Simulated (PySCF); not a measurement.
# C$_{7}$H$_{13}$FOSi: what the fields show

```yaml
atoms:
  - { symbol: C, position_ang: [3.7798, 1.2571, 0.2342] }
  - { symbol: C, position_ang: [2.7448, 0.2636, 0.0707] }
  - { symbol: C, position_ang: [1.8866, -0.5736, -0.0589] }
  - { symbol: Si, position_ang: [0.5384, -1.8179, -0.2203] }
  - { symbol: F, position_ang: [0.8228, -2.9755, 0.8829] }
  - { symbol: C, position_ang: [-1.1228, -0.9793, 0.2180] }
  - { symbol: C, position_ang: [-2.2049, -1.9418, 0.7056] }
  - { symbol: O, position_ang: [-1.5385, -0.3499, -1.0050] }
  - { symbol: C, position_ang: [-1.9349, 0.9941, -0.9034] }
  - { symbol: C, position_ang: [-0.7500, 1.9593, -0.8878] }
  - { symbol: H, position_ang: [4.2527, 1.1378, 1.2088] }
  - { symbol: H, position_ang: [4.5351, 1.1380, -0.5421] }
  - { symbol: H, position_ang: [3.3536, 2.2580, 0.1653] }
  - { symbol: H, position_ang: [0.5027, -2.5007, -1.5016] }
  - { symbol: H, position_ang: [-0.9774, -0.2102, 0.9877] }
  - { symbol: H, position_ang: [-2.4262, -2.6726, -0.0682] }
  - { symbol: H, position_ang: [-1.8600, -2.4633, 1.5952] }
  - { symbol: H, position_ang: [-3.1231, -1.4059, 0.9445] }
  - { symbol: H, position_ang: [-2.5523, 1.1838, -1.7874] }
  - { symbol: H, position_ang: [-2.5558, 1.1475, -0.0090] }
  - { symbol: H, position_ang: [-0.1691, 1.8422, -1.7991] }
  - { symbol: H, position_ang: [-0.0981, 1.7529, -0.0414] }
  - { symbol: H, position_ang: [-1.1082, 2.9833, -0.8195] }
```

Geometry: GFN2-xTB.

The calculation used PySCF, PBE0/pcSseg-1, SCF density, gas phase, non-relativistic.

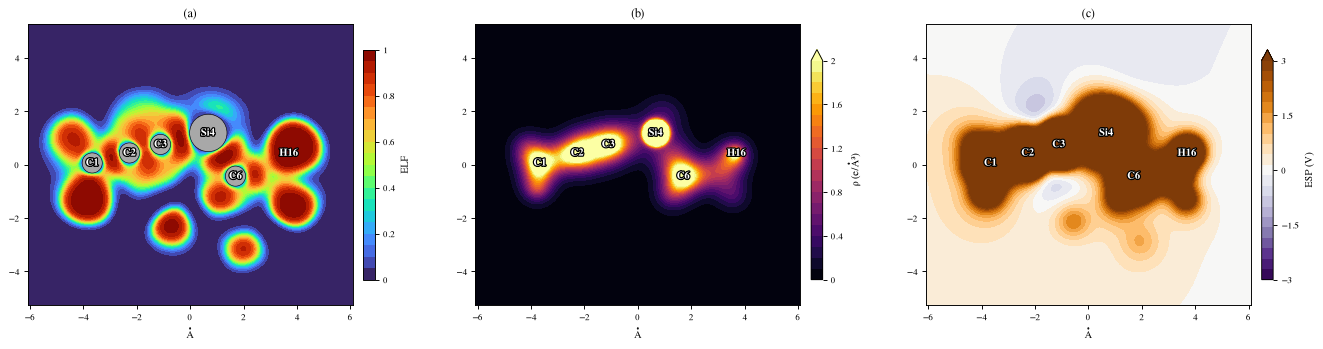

Figure 1. (a) ELF; (b) electron density; (c) electrostatic potential on the plane of atoms C3, Si4 and C6. Grey discs cover the atomic cores in the ELF map.

> Describe what can be read from this map.

- Atoms in the plane: C, Si and H.
- C–C (1.21 Å): ρ is about 2.7 e/Å³ halfway; the ELF peaks at about 0.85 between the atoms: a short, multiple covalent bond.
- C–Si (1.84 Å): ρ is about 0.95 e/Å³ halfway; the ELF peaks at about 0.95 between the atoms (a shared electron pair).
- C–Si (1.91 Å): ρ at the midpoint is about 0.96 e/Å³; the ELF peaks at about 1 between the atoms, as expected for a shared electron pair.
- In this plane, outside the dense part of the molecule, the potential is most negative (−0.9 V) near C3.

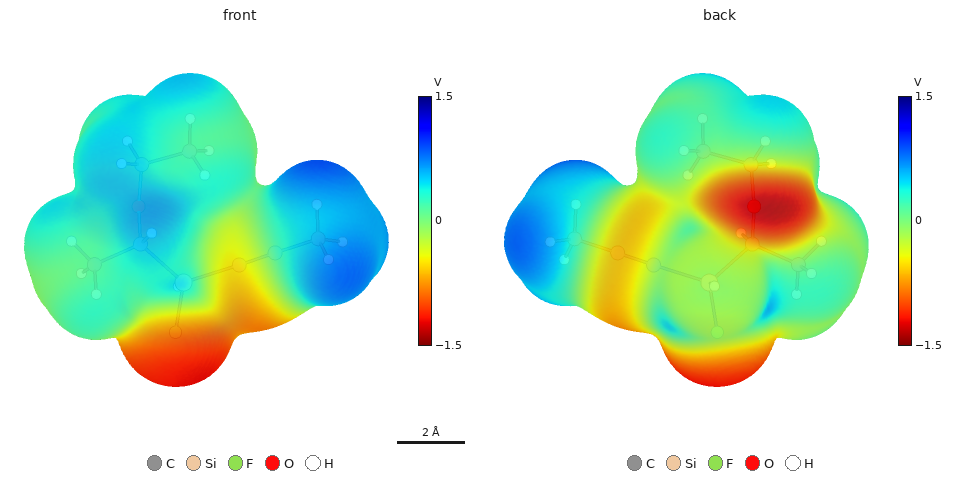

Figure 2. The molecular electrostatic potential painted on the density surface at 0.001 e/bohr³, seen from the front and from behind; the colour scale runs from red (negative) to blue (positive).

> Describe the electrostatic potential map.

The most negative region (about −1.3 V) lies over O8, the most positive (about +0.9 V) over H11, H12 and H13. O8 is a likely acceptor of a hydrogen bond.

Timing: the PBE0/pcSseg-1 NMR shielding run behind this (23 atoms in its input) took 2.3 min of wall time on one thread of Arm Neoverse N1, with a peak memory of 1.1 GiB. The host was shared, so the time is rough.
